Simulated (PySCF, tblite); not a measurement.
# C2H3F3S2: changes of charge, electronic excitations, EPR parameters

Wanted: changes of charge, electronic excitations, EPR parameters for C2H3F3S2 (`CSSC(F)(F)F`).

Programs: tblite 0.8.0 and PySCF 2.14.0, with routines of our own; each step states its level. All values are computed. Atoms count from 0.

## (1) The starting structure

10 atoms, charge 0, multiplicity 1; geometry from: start built from the parent or by distance geometry.

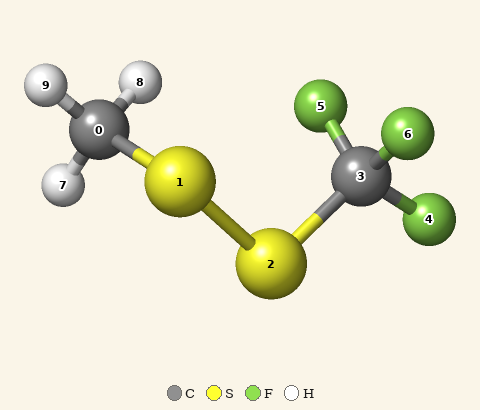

The starting geometry (carbon grey, sulfur yellow, fluorine green, hydrogen white).

## (2) Optimising the geometry with GFN2-xTB

What the job is given:

```
{"job": {"kind": "relax", "xc": "GFN2-xTB", "basis": "xTB"}, "charge": 0, "multiplicity": 1}
C      1.823200     0.436500     0.073900
S      0.763100     0.430400    -1.431200
S     -0.484800    -1.161700    -1.020700
C     -1.779900    -0.403700    -0.006300
F     -2.718200    -1.339400     0.365500
F     -1.271300     0.067700     1.159500
F     -2.416400     0.604800    -0.620300
H      2.333400    -0.504700     0.208400
H      1.216500     0.654900     0.964900
H      2.552200     1.224500    -0.019500
```

Command:

```bash
> OMP_NUM_THREADS=1 python redox_run.py task.json out
```

One launch serves the whole session: the jobs run in the order shown.

The program printed:

```text
step      E/eV     max force
  0    -721.24302    1.468
  1    -721.31464    0.563
  2    -721.33198    0.311
  3    -721.33785    0.257
  4    -721.34337    0.133
  5    -721.34447    0.109
  6    -721.34593    0.079
  7    -721.34649    0.074
  8    -721.34727    0.088
  9    -721.34778    0.067
 10    -721.34806    0.033
 11    -721.34817    0.031
 12    -721.34828    0.033
 13    -721.34843    0.034
 14    -721.34860    0.043
 15    -721.34880    0.056
 16    -721.34902    0.066
 17    -721.34928    0.063
 18    -721.34953    0.047
 19    -721.34971    0.040
 20    -721.34980    0.035
 21    -721.34987    0.030
 22    -721.34993    0.026
 23    -721.35000    0.023
 24    -721.35006    0.029
 25    -721.35013    0.030
 26    -721.35020    0.031
 27    -721.35031    0.034
 28    -721.35045    0.036
 29    -721.35059    0.031
 30    -721.35070    0.023
 31    -721.35076    0.022
 32    -721.35080    0.015
 33    -721.35082    0.013
 34    -721.35083    0.009
```

Relaxation path: (not every step is listed)

```tsv
step	energy from step 0 (eV)	largest force (eV/Å)
0	0.0000	1.4677
1	-0.0716	0.5628
2	-0.0890	0.3106
3	-0.0948	0.2571
4	-0.1004	0.1331
5	-0.1014	0.1092
6	-0.1029	0.0792
7	-0.1035	0.0745
8	-0.1042	0.0881
10	-0.1050	0.0327
12	-0.1053	0.0331
14	-0.1056	0.0425
16	-0.1060	0.0656
18	-0.1065	0.0466
20	-0.1068	0.0345
22	-0.1069	0.0259
24	-0.1070	0.0290
26	-0.1072	0.0311
28	-0.1074	0.0360
29	-0.1076	0.0315
30	-0.1077	0.0231
31	-0.1077	0.0223
32	-0.1078	0.0150
33	-0.1078	0.0131
34	-0.1078	0.0091
```

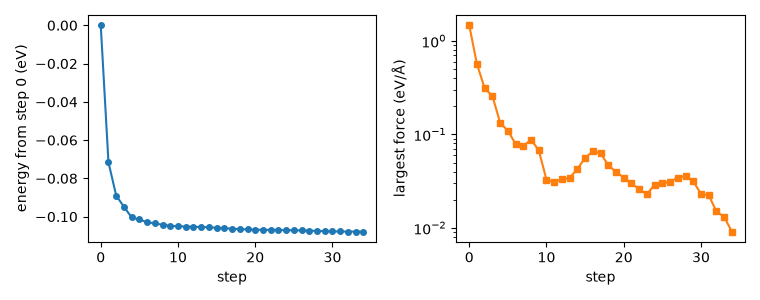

Energy and largest force along the relaxation.

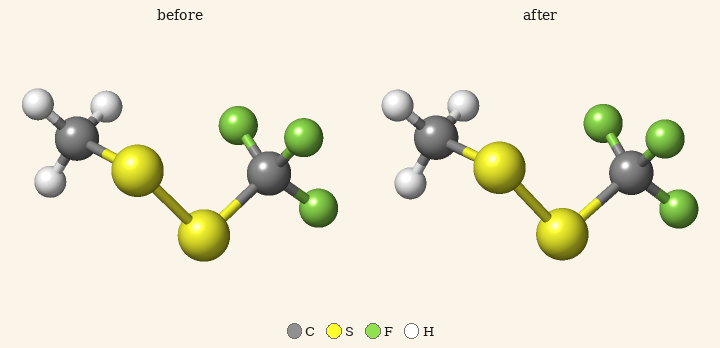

The geometry before (left) and after (right).

Close pairs (by a distance rule), those that changed most:

```tsv
bond	before (Å)	after (Å)	change (Å)
C3–F4	1.376	1.326	-0.050
S1–S2	2.064	2.019	-0.045
S2–C3	1.811	1.854	+0.043
C3–F5	1.356	1.336	-0.021
C0–S1	1.841	1.824	-0.017
C0–H8	1.100	1.085	-0.015
C3–F6	1.341	1.329	-0.012
C0–H9	1.078	1.085	+0.007
```

The next job starts from the end point, and lists it.

## (3) Vibrational analysis with GFN2-xTB

What the job is given:

```
{"job": {"kind": "ir", "xc": "GFN2-xTB", "basis": "xTB"}, "charge": 0, "multiplicity": 1}
C      1.846611     0.438606     0.095280
S      0.731859     0.444613    -1.348432
S     -0.446971    -1.155454    -0.992338
C     -1.814084    -0.408490     0.012711
F     -2.711061    -1.338865     0.310772
F     -1.353997     0.099094     1.159390
F     -2.431182     0.575254    -0.633426
H      2.342918    -0.523562     0.163059
H      1.282239     0.654033     0.996805
H      2.571433     1.224079    -0.089784
```

The program printed:

```text
mode    cm-1     km/mol
  1      30.3      0.75
  2      84.4      2.23
  3     113.2      0.90
  4     141.1      1.37
  5     209.6      1.04
  6     276.8      1.67
  7     294.8      1.14
  8     406.6     26.85
  9     473.5     13.07
 10     480.7      5.57
 11     520.4      1.61
 12     662.2     30.34
 13     704.6     16.30
 14     936.0     15.27
 15     945.5      2.21
 16    1009.8    253.71
 17    1071.3    289.02
 18    1103.7    228.05
 19    1310.9      0.15
 20    1433.0      9.33
 21    1437.7     10.66
 22    3044.5      1.20
 23    3056.3      1.60
 24    3067.0      0.35
ZPE 136.457  H(298)-E 161.791  G(298)-E 47.088 kJ/mol  S 384.71 J/(mol K)
```

Which atoms move in the most intense modes:

```tsv
cm⁻¹	km/mol	atoms
407	26.9	S2 61 %, F5 17 %, F6 17 %
474	13.1	F4 33 %, F5 27 %, F6 27 %, C3 11 %
662	30.3	C3 27 %, F6 24 %, F5 23 %, F4 20 %
705	16.3	C0 58 %, S1 30 %
936	15.3	H9 42 %, H7 30 %, C0 17 %
1010	253.7	C3 61 %, F5 20 %, F6 10 %
1071	289.0	C3 72 %, F6 15 %, F5 10 %
1104	228.1	C3 72 %, F4 21 %
```

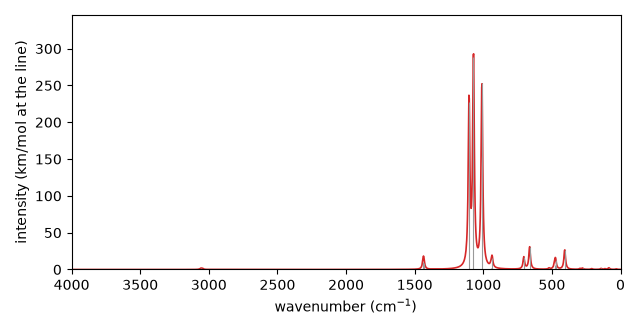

The infrared spectrum from these modes, unscaled. Lines are broadened to a width of 14 cm⁻¹ (Lorentzian).

## (4) Relaxing the molecule at PBE0-D3(BJ)/def2-SVP

The job, as its differences from that of step 3:

```diff
@@ -1,2 +1,2 @@
-{"job": {"kind": "ir", "xc": "GFN2-xTB", "basis": "xTB"}, "charge": 0, "multiplicity": 1}
+{"job": {"xc": "PBE0", "basis": "def2-SVP", "d3": "d3bj", "grid": 1, "kind": "geom"}, "charge": 0, "multiplicity": 1}
 C      1.846611     0.438606     0.095280
```

The program printed:

```text
step   0  E = -1172.75302380  max force = 0.014258
step   1  E = -1172.75417009  max force = 0.003489
step   2  E = -1172.75435126  max force = 0.003073
step   3  E = -1172.75449104  max force = 0.000828
step   4  E = -1172.75452555  max force = 0.000638
step   5  E = -1172.75454211  max force = 0.000657
step   6  E = -1172.75433082  max force = 0.003130
step   7  E = -1172.75453554  max force = 0.001821
step   8  E = -1172.75456964  max force = 0.000969
step   9  E = -1172.75458398  max force = 0.000605
step  10  E = -1172.75457939  max force = 0.002309
step  11  E = -1172.75458035  max force = 0.002512
step  12  E = -1172.75459472  max force = 0.001595
step  13  E = -1172.75460775  max force = 0.000377
optimisation converged
```

Run time: 77 s. Hardware: 1 thread of Arm Neoverse V1, shared host; peak memory 0.51 GiB.

Step by step: (the energy doesn't fall at every step)

```tsv
step	energy from step 0 (eV)	largest force component (eV/Å)
0	0.0000	0.7332
1	-0.0312	0.1794
2	-0.0361	0.1580
3	-0.0399	0.0426
4	-0.0409	0.0328
5	-0.0413	0.0338
6	-0.0356	0.1610
7	-0.0411	0.0936
8	-0.0421	0.0498
9	-0.0425	0.0311
10	-0.0423	0.1187
11	-0.0424	0.1292
12	-0.0427	0.0820
13	-0.0431	0.0194
```

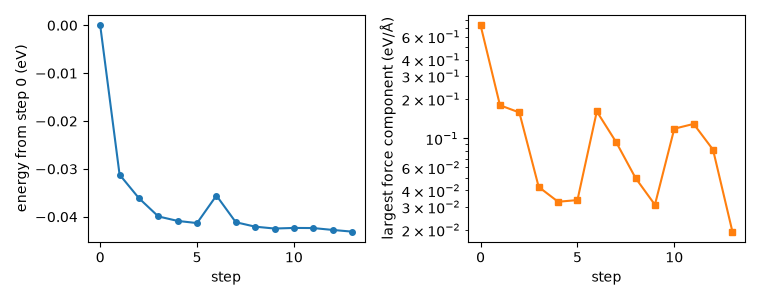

Energy and largest force along the relaxation.

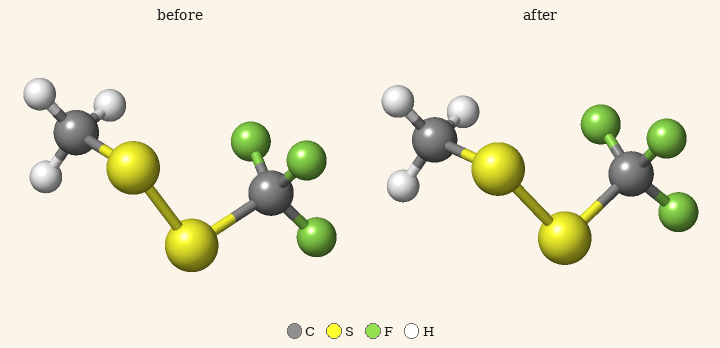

Before and after, at one scale.

Close pairs (by a distance rule), those that changed most:

```tsv
bond	before (Å)	after (Å)	change (Å)
S1–S2	2.019	2.056	+0.036
S2–C3	1.854	1.825	-0.029
C0–H9	1.085	1.101	+0.016
C0–H7	1.085	1.098	+0.013
C0–S1	1.824	1.811	-0.013
C0–H8	1.085	1.097	+0.012
C3–F6	1.329	1.322	-0.007
C3–F5	1.336	1.332	-0.003
```

The end geometry stands in the next job.

```tsv
at the end point	value
point group (found at 0.08 Å tolerance)	C1
rotational constants (GHz, main isotopes)	3.190, 1.203, 1.136
dipole moment (D)	2.07
```

## (5) Harmonic vibrations (C2H3F3S2): PBE0-D3(BJ)/def2-SVP

What the job is given:

```
{"job": {"xc": "PBE0", "basis": "def2-SVP", "d3": "d3bj", "grid": 2, "kind": "hessian"}, "charge": 0, "multiplicity": 1}
C      1.849421     0.262751    -0.113994
S      0.622669     0.351796    -1.443080
S     -0.690029    -1.139644    -0.916114
C     -1.800467    -0.227221     0.209098
F     -2.716775    -1.090575     0.632148
F     -1.157019     0.257923     1.270003
F     -2.410550     0.787302    -0.379837
H      2.363588    -0.707562    -0.114999
H      1.381026     0.453588     0.859701
H      2.575673     1.061115    -0.330103
```

The program printed:

```text
coarse grid: 10544 points
cycle   1  E = -1172.4835809188  dE =  1.002e+00  |g| = 9.079e-01  |ddm| = 3.367e+00
cycle   2  E = -1172.2953190260  dE =  1.883e-01  |g| = 1.407e+00  |ddm| = 1.556e+00
cycle   3  E = -1172.6348732255  dE = -3.396e-01  |g| = 4.885e-02  |ddm| = 9.900e-01
cycle   4  E = -1172.6352112072  dE = -3.380e-04  |g| = 3.423e-02  |ddm| = 1.094e-01
cycle   5  E = -1172.6355637039  dE = -3.525e-04  |g| = 6.688e-03  |ddm| = 5.455e-02
cycle   6  E = -1172.6355754916  dE = -1.179e-05  |g| = 1.641e-03  |ddm| = 1.036e-02
cycle   7  E = -1172.6355760160  dE = -5.244e-07  |g| = 4.954e-04  |ddm| = 1.965e-03
final grid: 96840 points
cycle   8  E = -1172.7544982204  dE = -2.145e-05  |g| = 7.743e-03  |ddm| = 2.484e-02
cycle   9  E = -1172.7544881879  dE =  1.003e-05  |g| = 1.015e-02  |ddm| = 1.652e-02
cycle  10  E = -1172.7545123445  dE = -2.416e-05  |g| = 5.492e-04  |ddm| = 9.418e-03
cycle  11  E = -1172.7545124154  dE = -7.088e-08  |g| = 1.374e-04  |ddm| = 7.817e-04
cycle  12  E = -1172.7545124188  dE = -3.365e-09  |g| = 5.894e-05  |ddm| = 1.628e-04
cycle  13  E = -1172.7545124196  dE = -7.999e-10  |g| = 7.376e-06  |ddm| = 6.047e-05
cycle  14  E = -1172.7545124196  dE = -1.546e-11  |g| = 2.165e-06  |ddm| = 1.098e-05
converged SCF energy = -1172.7545124196

mode    cm-1
  1      48.4
  2     100.2
  3     140.7
  4     175.0
  5     237.8
  6     326.8
  7     347.5
  8     465.6
  9     522.9
 10     555.3
 11     576.5
 12     719.1
 13     783.0
 14     967.5
 15     970.8
 16    1157.4
 17    1241.0
 18    1270.6
 19    1325.2
 20    1429.6
 21    1452.2
 22    3068.1
 23    3184.2
 24    3206.3
ZPE 145.177  H(298)-E 168.871  G(298)-E 57.768 kJ/mol  S 372.64 J/(mol K)
```

It took 3.4 min on 1 thread of Arm Neoverse V1, shared host; peak memory 1.7 GiB.

Zero-point energy 145.18 kJ/mol (xTB gave 136.46).

## (6) Single point (C2H3F3S2): wB97X-D3(BJ)/ma-def2-TZVP

Geometry: PBE0-D3(BJ)/def2-SVP.

The job, as its differences from that of step 5:

```diff
@@ -1,2 +1,2 @@
-{"job": {"xc": "PBE0", "basis": "def2-SVP", "d3": "d3bj", "grid": 2, "kind": "hessian"}, "charge": 0, "multiplicity": 1}
+{"job": {"kind": "sp", "xc": "wB97X", "basis": "ma-def2-TZVP", "d3": "d3bj", "grid": 2}, "charge": 0, "multiplicity": 1}
 C      1.849421     0.262751    -0.113994
```

The program printed:

```text
coarse grid: 10544 points
cycle   1  E = -1173.9987341252  dE =  1.165e+00  |g| = 1.033e+00  |ddm| = 2.405e+00
cycle   2  E = -1173.9817791611  dE =  1.695e-02  |g| = 1.212e+00  |ddm| = 1.064e+00
cycle   3  E = -1174.1990327476  dE = -2.173e-01  |g| = 5.746e-02  |ddm| = 5.310e-01
cycle   4  E = -1174.1998081122  dE = -7.754e-04  |g| = 2.645e-02  |ddm| = 7.780e-02
cycle   5  E = -1174.1999776295  dE = -1.695e-04  |g| = 6.629e-03  |ddm| = 3.136e-02
cycle   6  E = -1174.1999931427  dE = -1.551e-05  |g| = 1.864e-03  |ddm| = 1.256e-02
cycle   7  E = -1174.1999949605  dE = -1.818e-06  |g| = 6.191e-04  |ddm| = 4.947e-03
final grid: 96840 points
cycle   8  E = -1174.2117105361  dE = -6.868e-05  |g| = 7.685e-03  |ddm| = 2.938e-02
cycle   9  E = -1174.2117115154  dE = -9.793e-07  |g| = 7.190e-03  |ddm| = 6.073e-03
cycle  10  E = -1174.2117182898  dE = -6.774e-06  |g| = 5.334e-04  |ddm| = 3.025e-03
cycle  11  E = -1174.2117183320  dE = -4.219e-08  |g| = 2.223e-04  |ddm| = 4.692e-04
cycle  12  E = -1174.2117183435  dE = -1.151e-08  |g| = 3.414e-05  |ddm| = 1.903e-04
cycle  13  E = -1174.2117183440  dE = -5.207e-10  |g| = 1.188e-05  |ddm| = 7.377e-05
converged SCF energy = -1174.2117183440
```

It took 19 s on 1 thread of Arm Neoverse V1, shared host; peak memory 1.1 GiB.

## (7) Single point (C2H3F3S2+ (doublet)): wB97X-D3(BJ)/ma-def2-TZVP

Geometry: PBE0-D3(BJ)/def2-SVP, that of another charge or spin state.

The job, as its differences from that of step 6:

```diff
@@ -1,2 +1,2 @@
-{"job": {"kind": "sp", "xc": "wB97X", "basis": "ma-def2-TZVP", "d3": "d3bj", "grid": 2}, "charge": 0, "multiplicity": 1}
+{"job": {"kind": "sp", "xc": "wB97X", "basis": "ma-def2-TZVP", "d3": "d3bj", "grid": 2}, "charge": 1, "multiplicity": 2}
 C      1.849421     0.262751    -0.113994
```

The program printed:

```text
final grid: 96840 points
cycle   1  E = -1173.8530204764  dE = -6.689e-10  |g| = 9.986e-06  |ddm| = 3.153e-05
converged SCF energy = -1173.8530204764
```

Wall time 1.8 min (1 thread of Arm Neoverse V1, shared host); peak memory 1.6 GiB.

## (8) Optimising the geometry with GFN2-xTB

This step treats C₂H₃F₃S₂+ (doublet), labelled `C[S+]SC(F)(F)F` (the label fixes atoms and charge, not where charge and spin sit).

What the job is given:

```
{"job": {"kind": "relax", "xc": "GFN2-xTB", "basis": "xTB"}, "charge": 1, "multiplicity": 2}
C      1.865700     0.256600    -0.119300
S      0.611900     0.360500    -1.466100
S     -0.672600    -1.147300    -0.912900
C     -1.803000    -0.212600     0.188500
F     -2.720000    -1.094400     0.643500
F     -1.168000     0.256200     1.261200
F     -2.410100     0.793100    -0.390800
H      2.375000    -0.698500    -0.110000
H      1.390000     0.446800     0.858500
H      2.566300     1.058400    -0.324800
```

The program printed:

```text
step      E/eV     max force
  0    -707.03336    2.367
  1    -707.13278    0.917
  2    -707.16236    0.563
  3    -707.17219    0.318
  4    -707.18182    0.404
  5    -707.19723    0.599
  6    -707.21183    0.715
  7    -707.24272    0.608
  8    -707.25817    0.287
  9    -707.26709    0.233
 10    -707.27783    0.333
 11    -707.28985    0.328
 12    -707.30015    0.298
 13    -707.31073    0.317
 14    -707.32567    0.393
 15    -707.34598    0.518
 16    -707.36521    0.433
 17    -707.37852    0.240
 18    -707.38534    0.257
 19    -707.38985    0.223
 20    -707.39337    0.136
 21    -707.39510    0.119
 22    -707.39574    0.062
 23    -707.39599    0.047
 24    -707.39624    0.047
 25    -707.39663    0.086
 26    -707.39739    0.128
 27    -707.39871    0.145
 28    -707.40027    0.106
 29    -707.40137    0.084
 30    -707.40196    0.062
 31    -707.40240    0.065
 32    -707.40291    0.070
 33    -707.40346    0.064
 34    -707.40402    0.087
 35    -707.40466    0.094
 36    -707.40544    0.088
 37    -707.40635    0.105
 38    -707.40748    0.109
 39    -707.40894    0.135
 40    -707.41120    0.181
 41    -707.41546    0.308
 42    -707.42165    0.485
 43    -707.42989    0.267
 44    -707.43307    0.657
 45    -707.45247    0.324
 46    -707.46300    0.330
 47    -707.46125    0.747
 48    -707.48184    0.236
 49    -707.48754    0.154
 50    -707.49092    0.400
 51    -707.49683    0.177
 52    -707.49896    0.161
 53    -707.50432    0.173
 54    -707.50792    0.172
 55    -707.51412    0.152
 56    -707.51742    0.179
 57    -707.51778    0.204
 58    -707.52064    0.153
 59    -707.52191    0.106
 60    -707.52392    0.092
 61    -707.52547    0.095
 62    -707.52711    0.110
 63    -707.52875    0.069
 64    -707.52965    0.070
 65    -707.52998    0.048
 66    -707.53015    0.047
 67    -707.53029    0.035
 68    -707.53038    0.062
 69    -707.53052    0.035
 70    -707.53061    0.024
 71    -707.53071    0.027
 72    -707.53082    0.032
 73    -707.53099    0.041
 74    -707.53119    0.038
 75    -707.53139    0.028
 76    -707.53150    0.020
 77    -707.53153    0.027
 78    -707.53159    0.018
 79    -707.53161    0.013
 80    -707.53164    0.012
 81    -707.53165    0.013
 82    -707.53167    0.013
 83    -707.53169    0.014
 84    -707.53171    0.008
```

Step by step: (not every step is listed)

```tsv
step	energy from step 0 (eV)	largest force (eV/Å)
0	0.0000	2.3671
1	-0.0994	0.9174
2	-0.1290	0.5628
3	-0.1388	0.3179
4	-0.1485	0.4038
5	-0.1639	0.5993
6	-0.1785	0.7147
7	-0.2094	0.6082
8	-0.2248	0.2873
15	-0.3126	0.5182
22	-0.3624	0.0623
29	-0.3680	0.0843
36	-0.3721	0.0882
43	-0.3965	0.2667
50	-0.4576	0.3997
57	-0.4844	0.2036
64	-0.4963	0.0705
71	-0.4973	0.0267
78	-0.4982	0.0181
79	-0.4982	0.0134
80	-0.4983	0.0116
81	-0.4983	0.0130
82	-0.4983	0.0129
83	-0.4983	0.0144
84	-0.4983	0.0077
```

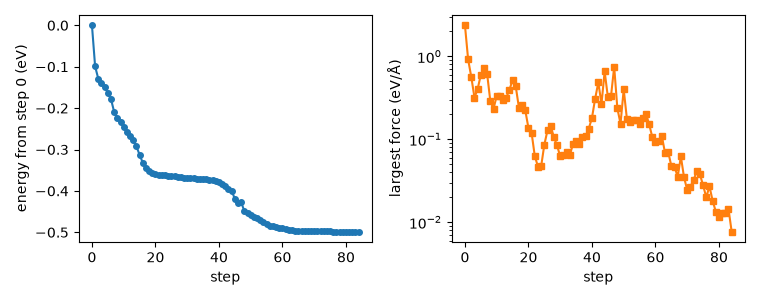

Energy and force, step by step.

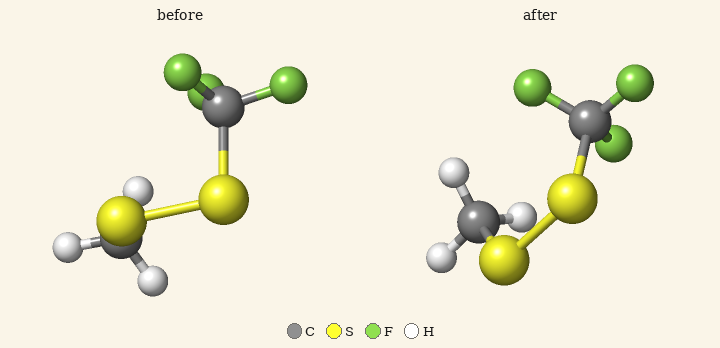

The geometry before (left) and after (right).

Distances of close pairs at the start and the end, largest changes first:

```tsv
bond	before (Å)	after (Å)	change (Å)
S2–C3	1.834	1.920	+0.086
C3–F4	1.351	1.300	-0.052
C0–S1	1.843	1.797	-0.046
S1–S2	2.057	2.028	-0.028
C0–H8	1.104	1.089	-0.015
C3–F5	1.332	1.318	-0.014
C3–F6	1.310	1.318	+0.008
C0–H7	1.082	1.089	+0.007
```

The end geometry stands in the next job.

[end of part 1 of 4]
